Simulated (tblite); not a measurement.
## Geometry relaxation, with input and output: C2H8N2O2Si2

The run: geometry relaxation of C2H8N2O2Si2. Method and program: GFN2-xTB geometry optimisation, gas phase (tblite 0.8.0).

It belongs to a series of runs on one base structure; here: H on Si replaced by OCOCH3.

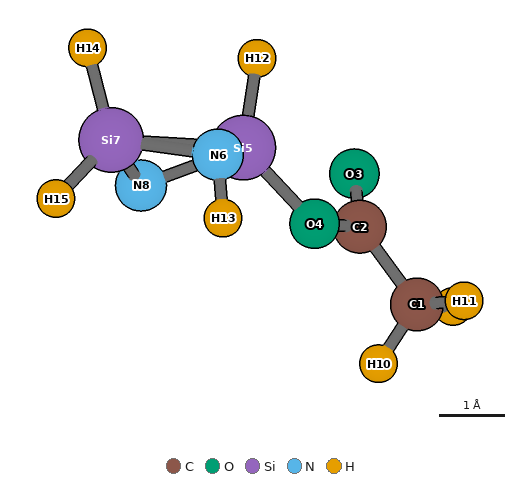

Fig. 1: The starting structure (ball-and-stick view, seen at a tilt; atoms are numbered from 1 in the order of the input).

The input
```
{"job": {"kind": "relax", "xc": "GFN2-xTB", "basis": "xTB"}, "charge": 0, "multiplicity": 1}
C     -3.101100     0.161100    -0.393400
C     -1.909000     0.367500     0.467900
O     -1.952600     0.568800     1.685300
O     -0.780000     0.285700    -0.277600
Si     0.717500     0.422000     0.370900
N      1.820500     0.598400    -0.919600
Si     2.876600    -0.487500    -0.137200
N      1.439000    -1.102200     0.529600
H     -4.008500     0.223200     0.221500
H     -3.076900    -0.825800    -0.852700
H     -3.153600     0.944900    -1.155800
H      0.969500     1.336200     1.490100
H      1.412000     0.063800    -1.662000
H      3.699400     0.150600     0.909100
H      3.461100    -1.425500    -1.093900
H      1.578300    -1.272300     1.524500
```

The first line tells a small driver script what to run in tblite; the rest is the geometry in Å.

Command:
```bash
OMP_NUM_THREADS=1 python <driver script> task.json out
```

Log
```
step      E/eV     max force
  0    -704.11073    4.415
  1    -704.48033    3.206
  2    -704.61485    1.520
  3    -704.71396    1.530
  4    -704.84317    1.283
  5    -704.93329    0.738
  6    -705.01712    0.736
  7    -705.09673    0.642
  8    -705.16016    0.493
  9    -705.20643    0.495
 10    -705.23987    0.440
 11    -705.26278    0.299
 12    -705.27843    0.334
 13    -705.29006    0.631
 14    -705.30168    0.525
 15    -705.31514    0.346
 16    -705.34398    0.347
 17    -705.36523    0.407
 18    -705.39262    0.380
 19    -705.40775    0.315
 20    -705.41997    0.318
 21    -705.43148    0.284
 22    -705.44368    0.265
 23    -705.45161    0.248
 24    -705.45723    0.273
 25    -705.46531    0.302
 26    -705.47343    0.287
 27    -705.47978    0.206
 28    -705.48262    0.358
 29    -705.48585    0.151
 30    -705.48899    0.125
 31    -705.49316    0.109
 32    -705.49752    0.145
 33    -705.50113    0.211
 34    -705.50488    0.131
 35    -705.50730    0.110
 36    -705.50860    0.091
 37    -705.51026    0.105
 38    -705.51214    0.168
 39    -705.51344    0.085
 40    -705.51418    0.066
 41    -705.51466    0.062
 42    -705.51533    0.068
 43    -705.51593    0.051
 44    -705.51633    0.044
 45    -705.51659    0.038
 46    -705.51690    0.045
 47    -705.51739    0.068
 48    -705.51805    0.088
 49    -705.51875    0.109
 50    -705.51946    0.093
 51    -705.52023    0.085
 52    -705.52100    0.077
 53    -705.52185    0.101
 54    -705.52289    0.123
 55    -705.52396    0.093
 56    -705.52486    0.067
 57    -705.52551    0.072
 58    -705.52610    0.070
 59    -705.52692    0.078
 60    -705.52804    0.095
 61    -705.52920    0.089
 62    -705.52997    0.104
 63    -705.53031    0.070
 64    -705.53070    0.067
 65    -705.53105    0.053
 66    -705.53194    0.050
 67    -705.53225    0.049
 68    -705.53265    0.039
 69    -705.53290    0.037
 70    -705.53311    0.032
 71    -705.53327    0.030
 72    -705.53343    0.034
 73    -705.53356    0.029
 74    -705.53366    0.023
 75    -705.53377    0.027
 76    -705.53393    0.034
 77    -705.53421    0.042
 78    -705.53449    0.030
 79    -705.53468    0.032
 80    -705.53479    0.031
 81    -705.53489    0.032
 82    -705.53503    0.039
 83    -705.53519    0.032
 84    -705.53530    0.017
 85    -705.53536    0.020
 86    -705.53540    0.021
 87    -705.53546    0.021
 88    -705.53554    0.021
 89    -705.53562    0.026
 90    -705.53570    0.023
 91    -705.53575    0.017
 92    -705.53580    0.015
 93    -705.53586    0.017
 94    -705.53592    0.027
 95    -705.53599    0.026
 96    -705.53605    0.017
 97    -705.53609    0.017
 98    -705.53613    0.016
 99    -705.53619    0.027
100    -705.53628    0.031
101    -705.53638    0.023
102    -705.53644    0.021
103    -705.53649    0.021
104    -705.53652    0.022
105    -705.53657    0.022
106    -705.53661    0.022
107    -705.53664    0.012
108    -705.53666    0.012
109    -705.53667    0.014
110    -705.53670    0.015
111    -705.53675    0.017
112    -705.53682    0.018
113    -705.53688    0.011
114    -705.53690    0.008
```

Trajectory as extended XYZ (Å, eV, eV/Å), 7 of the 115 frames kept, from step=0 to step=114
```
16
Properties=species:S:1:pos:R:3:forces:R:3 step=0 energy=-704.11073
C    -3.1011    0.1611   -0.3934   -0.9950   0.1620   0.1970
C    -1.9090    0.3675    0.4679    0.6020   0.1980   1.6980
O    -1.9526    0.5688    1.6853    0.6160  -0.4050  -2.8810
O    -0.7800    0.2857   -0.2776   -0.8770   0.3820   1.3050
Si    0.7175    0.4220    0.3709   -2.0680   1.3530   0.7330
N     1.8205    0.5984   -0.9196    0.4040   2.5030  -2.1870
Si    2.8766   -0.4875   -0.1372    3.0890  -0.7030  -0.5810
N     1.4390   -1.1022    0.5296   -0.3680  -2.3490   3.7200
H    -4.0085    0.2232    0.2215    0.2070   0.0050  -0.1230
H    -3.0769   -0.8258   -0.8527    0.1660   0.1600  -0.1290
H    -3.1536    0.9449   -1.1558    0.1450  -0.3050   0.0390
H     0.9695    1.3362    1.4901   -0.2850  -0.0690  -0.4270
H     1.4120    0.0638   -1.6620   -0.0770   0.2820  -0.9030
H     3.6994    0.1506    0.9091   -0.1420  -0.1000  -0.5130
H     3.4611   -1.4255   -1.0939    0.0300   0.1070   0.2890
H     1.5783   -1.2723    1.5245   -0.4480  -1.2200  -0.2360
16
Properties=species:S:1:pos:R:3:forces:R:3 step=19 energy=-705.40775
C    -3.1750    0.1670   -0.3689   -0.0330  -0.0550  -0.1320
C    -1.9412    0.3114    0.4694   -0.0710  -0.0550   0.1660
O    -1.9681    0.5336    1.6496    0.2570   0.0420   0.0390
O    -0.8267    0.1355   -0.2226   -0.0910   0.0240   0.0640
Si    0.6760    0.3667    0.4113   -0.1060   0.1290  -0.1640
N     1.8392    0.5235   -0.8675   -0.0640  -0.0240   0.1170
Si    2.9362   -0.6121   -0.1523   -0.1180   0.0350  -0.1190
N     1.5524   -1.0640    0.8374    0.0060   0.1970   0.2460
H    -4.0641    0.2492    0.2560    0.1240  -0.0600  -0.1360
H    -3.1173   -0.7950   -0.8678   -0.1750  -0.1360  -0.0010
H    -3.1847    0.9229   -1.1469   -0.0190   0.1480  -0.0160
H     0.6763    1.5543    1.2604    0.0230  -0.1930  -0.0060
H     1.7030    0.8033   -1.8157    0.0900   0.1140  -0.0930
H     3.9437    0.1982    0.5143    0.0700  -0.0800   0.1290
H     3.4422   -1.7071   -0.9523   -0.0350  -0.1260  -0.0370
H     1.5006   -1.5784    1.7023    0.1440   0.0380  -0.0580
16
Properties=species:S:1:pos:R:3:forces:R:3 step=38 energy=-705.51214
C    -3.1938    0.1361   -0.3783    0.0190  -0.0040   0.0420
C    -1.9496    0.2450    0.4591    0.1000  -0.0320  -0.0340
O    -1.9381    0.4855    1.6355   -0.0330  -0.0070   0.0460
O    -0.8435    0.0622   -0.2442    0.0350   0.0200  -0.0660
Si    0.6528    0.3955    0.3638   -0.0100  -0.0060   0.0520
N     1.7978    0.4372   -0.9375   -0.0530  -0.0710   0.1430
Si    2.9262   -0.6405   -0.1767   -0.0130   0.0180   0.0210
N     1.6021   -0.9356    0.9242   -0.0310   0.0580  -0.0250
H    -4.0616    0.2359    0.2633   -0.1040   0.0140  -0.0100
H    -3.2139   -0.8194   -0.8944    0.0340  -0.0310  -0.0030
H    -3.1862    0.9243   -1.1274   -0.0060   0.0110  -0.0020
H     0.5829    1.5714    1.2144    0.0390   0.0110  -0.0240
H     1.9130    1.1074   -1.6688    0.0490   0.0810  -0.0960
H     4.0607    0.0423    0.4411   -0.0440  -0.0100  -0.0110
H     3.2641   -1.8115   -0.9648    0.0140  -0.0510  -0.0530
H     1.5795   -1.4270    1.7974    0.0030   0.0000   0.0210
16
Properties=species:S:1:pos:R:3:forces:R:3 step=57 energy=-705.52551
C    -3.1659    0.0947   -0.3757    0.0090   0.0110   0.0150
C    -1.9283    0.2339    0.4652    0.0400  -0.0140  -0.0110
O    -1.9146    0.3435    1.6611    0.0220  -0.0040   0.0210
O    -0.8298    0.2345   -0.2709    0.0230  -0.0150  -0.0020
Si    0.6650    0.4828    0.3732    0.0180   0.0260  -0.0090
N     1.8035    0.4725   -0.9346    0.0290  -0.0040   0.0190
Si    2.8662   -0.6789   -0.1925    0.0160   0.0050   0.0320
N     1.5357   -0.9040    0.9229    0.0010   0.0430  -0.0160
H    -4.0502    0.1750    0.2477   -0.0390  -0.0020  -0.0150
H    -3.1473   -0.8684   -0.8807   -0.0090   0.0070   0.0030
H    -3.1545    0.8757   -1.1318   -0.0670  -0.0100  -0.0250
H     0.6617    1.6691    1.2105   -0.0130   0.0080   0.0230
H     1.9658    1.1463   -1.6577   -0.0050  -0.0110   0.0070
H     4.0238   -0.0677    0.4555    0.0030  -0.0230  -0.0410
H     3.1338   -1.8534   -1.0083   -0.0010   0.0030   0.0090
H     1.5274   -1.3466    1.8227   -0.0270  -0.0210  -0.0090
16
Properties=species:S:1:pos:R:3:forces:R:3 step=76 energy=-705.53393
C    -3.1478    0.0566   -0.3705   -0.0150   0.0100  -0.0070
C    -1.8969    0.2237    0.4491   -0.0120  -0.0240  -0.0010
O    -1.8609    0.2357    1.6503    0.0230   0.0130   0.0010
O    -0.8165    0.3550   -0.3011    0.0050   0.0010  -0.0100
Si    0.6755    0.5761    0.3718    0.0130  -0.0080   0.0060
N     1.8445    0.5278   -0.9068    0.0060  -0.0090   0.0070
Si    2.8318   -0.7033   -0.1856   -0.0080   0.0020  -0.0120
N     1.5018   -0.8284    0.9419    0.0240  -0.0220   0.0110
H    -4.0256    0.1159    0.2659    0.0080  -0.0150   0.0130
H    -3.1190   -0.9116   -0.8670    0.0110   0.0100   0.0150
H    -3.1823    0.8272   -1.1359   -0.0030   0.0060  -0.0170
H     0.6691    1.7558    1.2194   -0.0090  -0.0020  -0.0020
H     2.0377    1.1842   -1.6368    0.0000   0.0210  -0.0190
H     4.0599   -0.1789    0.4046   -0.0250  -0.0140   0.0110
H     2.9967   -1.9000   -1.0012   -0.0020   0.0160   0.0110
H     1.4244   -1.3268    1.8085   -0.0150   0.0150  -0.0090
16
Properties=species:S:1:pos:R:3:forces:R:3 step=95 energy=-705.53599
C    -3.1382    0.0417   -0.3570   -0.0020   0.0010   0.0020
C    -1.8694    0.2311    0.4281   -0.0030  -0.0260   0.0030
O    -1.7982    0.2351    1.6285   -0.0030   0.0090  -0.0010
O    -0.8096    0.3874   -0.3449   -0.0100   0.0060   0.0020
Si    0.6728    0.5989    0.3600   -0.0030  -0.0020  -0.0050
N     1.8688    0.5563   -0.8933    0.0090  -0.0060  -0.0030
Si    2.8145   -0.7107   -0.1812    0.0000  -0.0010  -0.0070
N     1.4694   -0.8216    0.9301   -0.0020   0.0000   0.0010
H    -3.9990    0.0780    0.3039    0.0070  -0.0020   0.0060
H    -3.0989   -0.9263   -0.8533    0.0000   0.0120  -0.0010
H    -3.2101    0.8119   -1.1205   -0.0070  -0.0040  -0.0060
H     0.6458    1.7744    1.2119    0.0140   0.0050  -0.0020
H     2.0649    1.2019   -1.6327    0.0080   0.0010   0.0040
H     4.0445   -0.2358    0.4424   -0.0020   0.0100   0.0090
H     2.9624   -1.8983   -1.0123   -0.0040   0.0030   0.0010
H     1.3729   -1.3152    1.7971   -0.0020  -0.0050  -0.0020
16
Properties=species:S:1:pos:R:3:forces:R:3 step=114 energy=-705.53690
C    -3.1413    0.0341   -0.3434    0.0000   0.0010   0.0010
C    -1.8631    0.2373    0.4223   -0.0030   0.0000   0.0020
O    -1.7767    0.2496    1.6220   -0.0020  -0.0030   0.0000
O    -0.8138    0.4005   -0.3631    0.0000   0.0010  -0.0020
Si    0.6717    0.6031    0.3399    0.0010   0.0000  -0.0020
N     1.8763    0.5496   -0.9059    0.0040  -0.0030  -0.0020
Si    2.8140   -0.7118   -0.1735   -0.0010  -0.0010  -0.0020
N     1.4491   -0.8258    0.9134    0.0000   0.0000   0.0020
H    -3.9896    0.0480    0.3343    0.0030   0.0000  -0.0010
H    -3.0949   -0.9263   -0.8530    0.0040   0.0030   0.0010
H    -3.2417    0.8112   -1.0969   -0.0010   0.0010   0.0030
H     0.6633    1.7862    1.1823   -0.0050  -0.0040   0.0040
H     2.1003    1.2151   -1.6194    0.0070  -0.0040  -0.0020
H     4.0274   -0.2345    0.4808   -0.0030   0.0050  -0.0010
H     2.9802   -1.8965   -1.0045   -0.0020   0.0010   0.0010
H     1.3314   -1.3308    1.7712    0.0010   0.0030  -0.0010
```

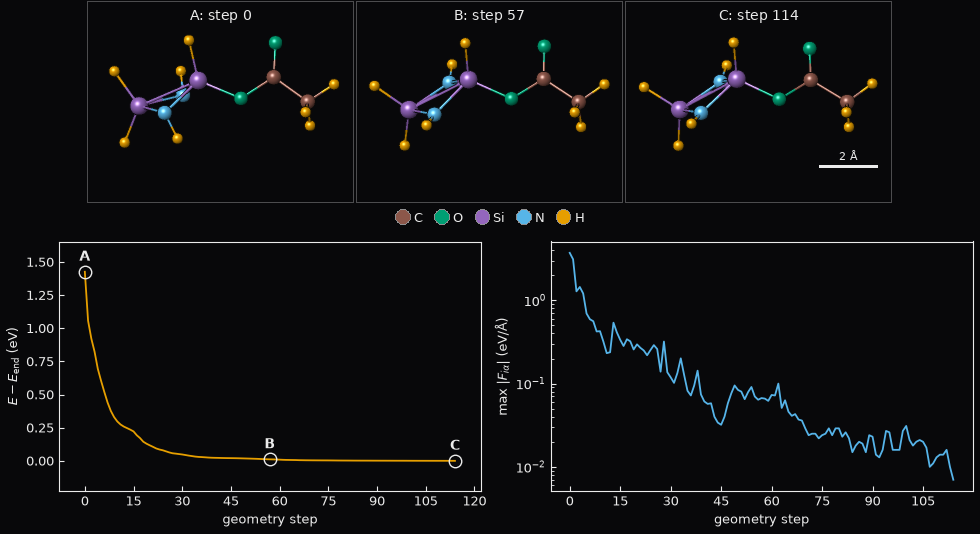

Fig. 2: Frames of the relaxation (ball-and-stick view, seen at a tilt) above the curves, on which the letters mark them (steps are counted from 0).

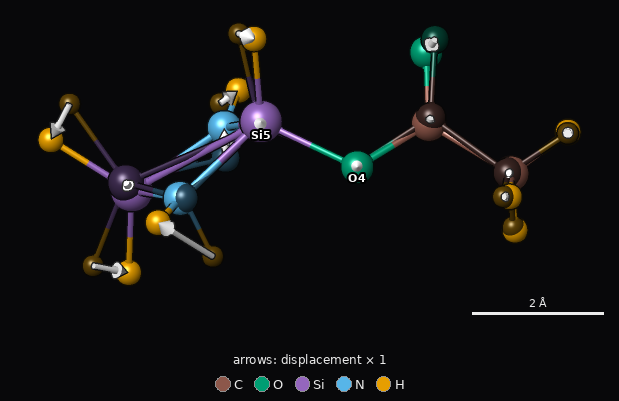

Fig. 3: Start (faint) and end (solid) with the displacements as white arrows, at true length (ball-and-stick view, seen at a tilt). The two geometries are laid on each other by the best rigid fit. After 114 geometry steps the energy has fallen by 1.426 eV. The largest force component goes from 3.7 to 0.007 eV/Å. H13 moves most after the best rigid fit: 1.34 Å. Largest moves by element: H 1.34 Å, N 0.47 Å, O 0.37 Å, Si 0.25 Å, C 0.14 Å. Among the contacts that change: Si5–Si7 2.397 → 2.566 Å, Si7–N8 1.700 → 1.749 Å, C2–O4 1.355 → 1.321 Å, C2–O3 1.235 → 1.203 Å. Among the angles that change: Si7–N6–H13 104.6° → 131.6°, Si5–N6–H13 104.0° → 130.3°, Si5–N8–H16 107.5° → 130.5°. (Atoms are counted from 1 in the order of the input.)

Summary

| quantity | value |
| --- | --- |
| outcome | converged |
| total energy | −705.5369 eV |
| hardware | 1 CPU thread, shared host |
| wall time | 0.81 s |
| peak memory | 0.18 GiB |

Hardware used: one thread of Arm Neoverse V2. The machine was shared with other jobs.
